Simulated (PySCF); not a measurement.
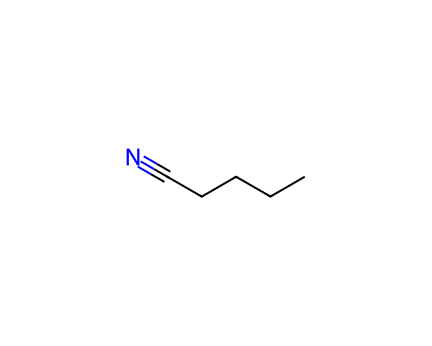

Structural formula above. The computed structure is the end point of a PBE0-D3(BJ)/def2-SVP optimisation. No frequency run is at hand to confirm it as a minimum.

Describe the 3D structure.

It has 15 atoms: 5 carbon, 9 hydrogen and 1 nitrogen (C₅H₉N). Its SMILES string is `CCCCC#N`. It has no ring. Among its groups: nitrile. This geometry has Cs symmetry. Coordination: 4 C tetrahedral; 1 C linear.

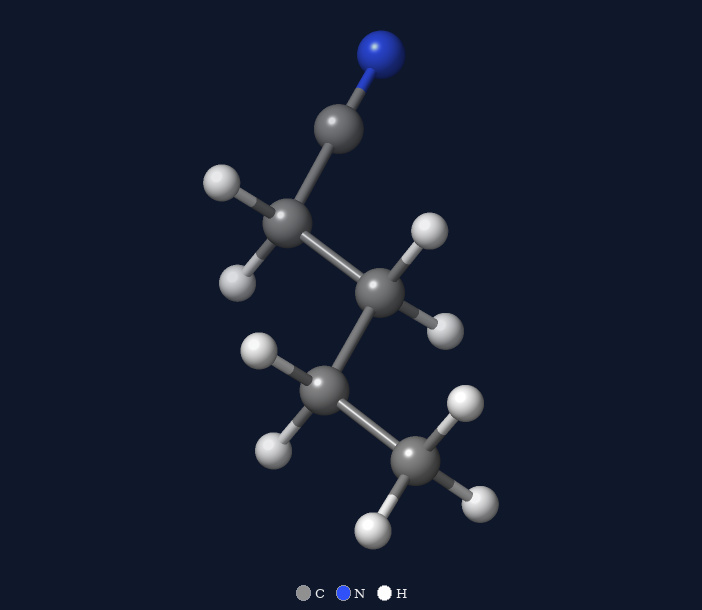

Cost: the PBE0-D3(BJ)/def2-SVP geometry optimisation behind this (15 atoms in its input) needed 97 s of wall time on one thread (processor not recorded).
